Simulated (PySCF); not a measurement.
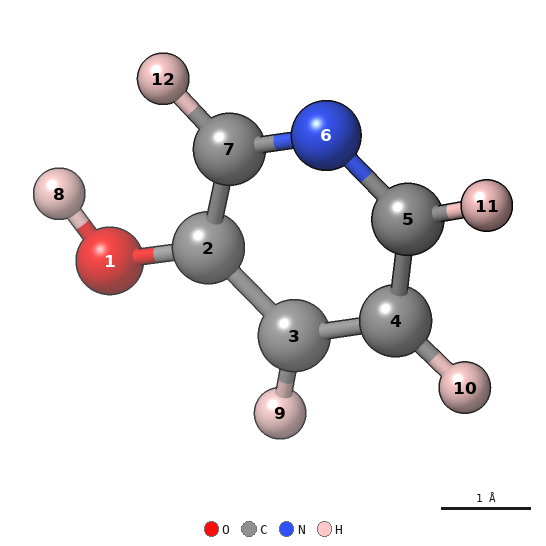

Orthographic view. Depth is shown by fading: the farther an atom, the more it takes the colour of the background. The geometry was computed by an optimisation with PBE0-D3(BJ)/def2-SVP. No frequency run is at hand to confirm it as a minimum.

Write a Z-matrix (Å, degrees) in the order of the atom numbers, with these reference atoms: 2 to 1; 3 to 2, 1; 4 to 3, 2, 1; 5 to 4, 3, 2; 6 to 5, 4, 3; 7 to 6, 5, 4; 8 to 1, 2, 3; 9 to 3, 4, 5; 10 to 4, 3, 9; 11 to 5, 6, 7; 12 to 7, 6, 5.

```
O  
C    1   1.346
C    2   1.397   1   119.0
C    3   1.389   2   118.3   1  -179.9
C    4   1.396   3   119.2   2     0.0
N    5   1.330   4   122.6   3    -0.1
C    6   1.326   5   118.5   4     0.1
H    1   0.964   2   109.3   3   179.7
H    3   1.092   4   122.2   5   180.0
H    4   1.092   3   120.5   9     0.0
H    5   1.095   6   116.8   7  -179.9
H    7   1.100   6   117.1   5   179.9
```

Run time: the PBE0-D3(BJ)/def2-SVP geometry optimisation behind this (12 atoms in its input) took 34 s on one thread (processor not recorded).
